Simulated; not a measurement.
**C2H7BO2 (SMILES COB(C)O): the vertical ionisation energy, rung by rung**

The species is C2H7BO2 (12 atoms), meant as a singlet with charge 0. As SMILES, `COB(C)O`. The coordinates come from a PBE0-D4/def2-TZVP relaxation. This is one conformer, not always the lowest.

```xyz
12

C    -0.3858    1.1047    1.2275
O    -0.2883    1.0945   -0.1773
B     0.0785   -0.0276   -0.8686
C     0.4038   -1.4054   -0.1922
O     0.1515    0.0903   -2.2254
H     0.6010    1.0273    1.6945
H    -1.0118    0.2868    1.5965
H    -0.8377    2.0514    1.5252
H    -0.4736   -1.8052    0.3270
H     0.7263   -2.1449   -0.9252
H     1.1875   -1.3070    0.5653
H    -0.0745    0.9801   -2.5132
```

Quantity: the vertical ionisation energy (to the doublet cation), in eV. The values are calculated.

```
                                 level                    kind  program  value (eV)  less CCSD(T)/6-31G*  CPU time (all runs)
       HF/6-31G* (spherical functions)            Hartree–Fock  unnamed       10.04                -0.57                 15 s
    SVWN5/6-31G* (spherical functions)                     LDA  unnamed       10.19                -0.42                 19 s
      PBE/6-31G* (spherical functions)                     GGA  unnamed       10.04                -0.57                 38 s
   r2SCAN/6-31G* (spherical functions)                meta-GGA  unnamed       10.29                -0.32                 66 s
    B3LYP/6-31G* (spherical functions)           global hybrid  unnamed       10.46                -0.15                 49 s
    BHLYP/6-31G* (spherical functions)           global hybrid  unnamed       10.73                +0.12                 41 s
CAM-B3LYP/6-31G* (spherical functions)  range-separated hybrid  unnamed       10.69                +0.08                 53 s
      MP2/6-31G* (spherical functions)     perturbation theory  unnamed       11.11                +0.50                 16 s
  CCSD(T)/6-31G* (spherical functions)   coupled cluster or CI  unnamed       10.61                 0.00              3.4 min
```

Differences are taken from CCSD(T)/6-31G* (spherical functions) for orientation; it has basis-set and higher-order errors of its own. The values span 10.04 to 11.11 eV. Times are those of the runs behind each value, whatever else they computed, on shared processors: orders of magnitude only.

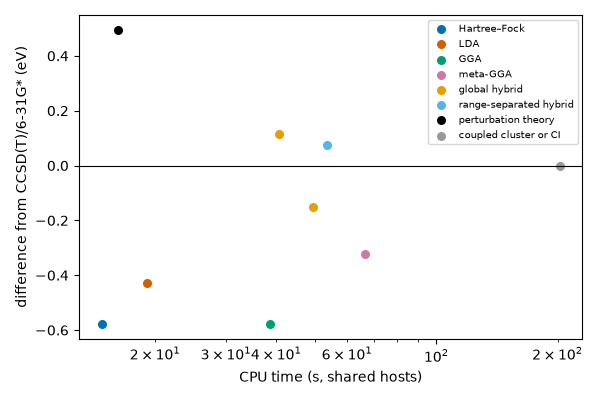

Difference from CCSD(T)/6-31G* against processor time, one point a level.

Time and hardware: 18 timed runs behind this (inputs of 12 atoms) needed 2.9 s to 2.8 min of wall time each (median 14 s), on one thread of Arm Neoverse V1. Launch command of the longest: `dft run input.yaml --threads 1 --pin off --max-ram 2610MiB --events-out events.jsonl --progress --plain --runs-dir runs`. The hosts were shared, so the times are rough. The program was a development build.
